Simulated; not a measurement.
The calculation's input:

```
crystal:
  periodic: [false, false, false]
  atoms:
    - {symbol: C, position_ang: [-0.349206, 0.390799, 0.683318]}
    - {symbol: C, position_ang: [0.554582, -0.631192, 0.569117]}
    - {symbol: Br, position_ang: [-0.104182, 0.157759, -3.521909]}
    - {symbol: Cu, position_ang: [0.005895, 0.009760, -1.304888]}
    - {symbol: H, position_ang: [-0.022580, 1.425646, 0.832384]}
    - {symbol: H, position_ang: [-1.417951, 0.193108, 0.819394]}
    - {symbol: H, position_ang: [0.237504, -1.678852, 0.610157]}
    - {symbol: H, position_ang: [1.632873, -0.446323, 0.623190]}
basis:
  gaussian:
    orbitals: def2-TZVPD
hamiltonian:
  xc: pbe0
output: {forces: true, orbitals: {seedname: orbitals}}
```

Launched as:

```sh
dft run input.yaml --threads 2 --pin off --max-ram 4350MiB --events-out events.jsonl --progress --plain --runs-dir runs
```

Geometry: PBE0-D3(BJ)/def2-SVP.

Method: isolated molecule in a Gaussian basis; Kohn-Sham density functional theory, functional PBE0.

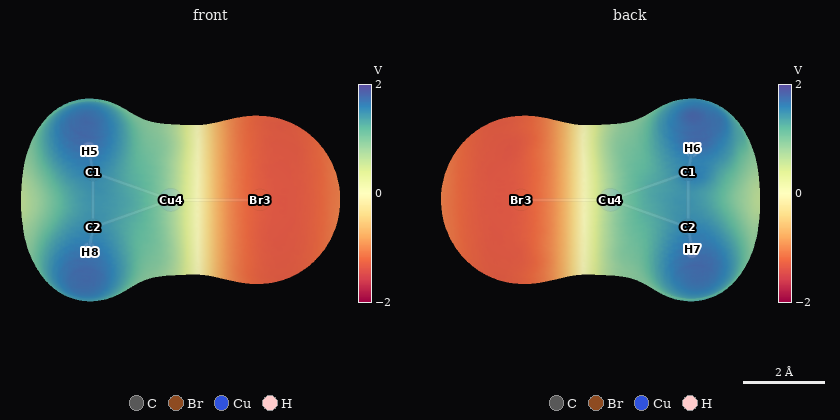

C2H4BrCu. The molecular electrostatic potential painted on the density surface at 0.002 e/bohr³, seen from the front and from behind; the colour scale runs from red (negative) to blue (positive).

> Which sites attract a positive test charge, and which a negative one?

A positive charge is drawn to the negative regions and a negative charge to the positive ones. The most negative region (about −1.3 V) lies over Br3, the most positive (about +1.8 V) over H5, H6, H7 and H8.

> What dipole moment does the calculation give?

Its dipole moment is 6.31 D.

Run time: the run behind this (8 atoms in its input) took 32 s (wall time) on 2 threads of AMD EPYC (Zen 3). The host was shared, and the program was a development build.
